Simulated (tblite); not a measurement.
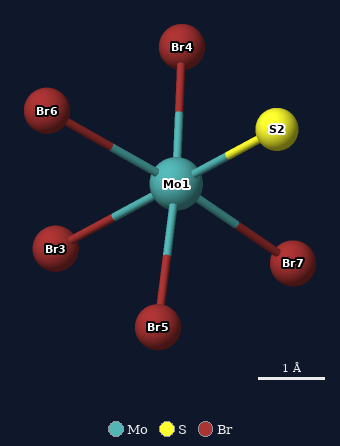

**Figure 1.** The structure as given in the input (ball-and-stick view, seen at a tilt; atoms are numbered from 1 in the order of the input). Sticks mark near contacts. Bond lengths as drawn: Br–Mo 2.62 to 2.63 Å and Mo–S 2.20 Å.

Run report: MoSBr5 (charge −2), single-point calculation

System: MoSBr5, charge −2, multiplicity 2.
Method: IPEA1-xTB, R-SCC, ddCOSMO solvent (tblite 0.8.0).

The geometry comes from this level: GFN2-xTB.

## Input (script.py)
```python
# IPEA1-xTB single point
import json
import numpy as np
from tblite.interface import Calculator
from tblite.interface import symbols_to_numbers

symbols = list(map(str, np.loadtxt("input.xyz", skiprows=2, usecols=0, dtype=str, ndmin=1)))
numbers = np.array(symbols_to_numbers(symbols))
positions = np.loadtxt("input.xyz", skiprows=2, usecols=(1, 2, 3), ndmin=2) / 0.52917721

tb = Calculator("IPEA1-xTB", numbers, positions, charge=-2, uhf=1)
tb.add("ddX-solvation", 2, "cosmo")
res = tb.singlepoint()

print(f"total energy: {res.get('energy'):.8f} Eh")
eps = np.atleast_2d(res.get("orbital-energies")) * 27.211386
occ = np.atleast_2d(res.get("orbital-occupations"))
filled = occ.sum(axis=0) if eps.shape[0] == 1 else occ[0]
homo = np.nonzero(filled > 0.5)[0].max()
print(f"HOMO {eps[0, homo]:.4f} eV")
if homo + 1 < eps.shape[1]:
    print(f"LUMO {eps[0, homo + 1]:.4f} eV, gap {eps[0, homo + 1] - eps[0, homo]:.4f} eV")
mu = res.get("dipole") * 2.541746
print(f"Dipole moment: {np.linalg.norm(mu):.4f} D, components " + " ".join(f"{c:.4f}" for c in mu))
q = res.get("charges")
print("Charges:", " ".join(f"{s}{i + 1}={c:+.4f}" for i, (s, c) in enumerate(zip(symbols, q))))
out = {k: np.asarray(res.get(k)).tolist() for k in ("energy", "gradient", "charges", "dipole", "orbital-energies", "orbital-occupations")}
out.update(symbols=symbols, positions=(positions * 0.529177210903).tolist())
json.dump(out, open("results.json", "w"))
```

## File input.xyz
```
7

Mo    -0.001560    -0.001690     0.138110
S     -0.026750    -0.011580     2.338750
Br     0.029550     0.012400    -2.492350
Br     2.616050     0.004350     0.038490
Br    -2.617030    -0.003430    -0.030780
Br    -0.004110     2.617260     0.014370
Br     0.003860    -2.617320    -0.006580
```

Machine: 1 thread of Intel Xeon @ 2.50GHz (Skylake/Cascade Lake), 189 GiB of memory available, shared host.

Launched with:
```bash
python script.py
```

## Log
```
------------------------------------------------------------
  cycle        total energy    energy error   density error
------------------------------------------------------------
      1     -25.88454584987  -2.5906303E+01   7.2925163E-01
      2     -25.01164700734   8.7289884E-01   6.5356489E-01
      3     -26.01430544340  -1.0026584E+00   3.9121057E-01
      4     -26.17119667700  -1.5689123E-01   6.8902775E-02
      5     -26.16842569974   2.7709773E-03   6.7941035E-02
      6     -26.17365573573  -5.2300360E-03   1.5435160E-02
      7     -26.17383690692  -1.8117119E-04   9.6866276E-03
      8     -26.17399307290  -1.5616598E-04   2.2003835E-03
      9     -26.17400087231  -7.7994068E-06   5.1206475E-05
     10     -26.17400087230   7.2546413E-12   3.9140698E-05
     11     -26.17400087412  -1.8179733E-09   1.6863620E-05
------------------------------------------------------------

 total:                                   0.229 sec
total energy: -26.17400087 Eh
HOMO -3.8173 eV
LUMO -3.1351 eV, gap 0.6822 eV
Dipole moment: 4.0345 D, components 0.0471 0.0055 -4.0343
Charges: Mo1=+0.0663 S2=-0.7330 Br3=-0.2832 Br4=-0.2623 Br5=-0.2626 Br6=-0.2629 Br7=-0.2622
```

## Key numbers

| quantity | value |
| --- | --- |
| outcome | converged |
| total energy | −26.174001 hartree |
| basis functions | 63 |
| largest force | 0.942 eV/Å |
| wall time | 0.72 s |
| peak memory | 0.068 GiB |

Settings chosen away from the usual ones: epsilon. The record of the run, not the program, notes: no spin polarisation.
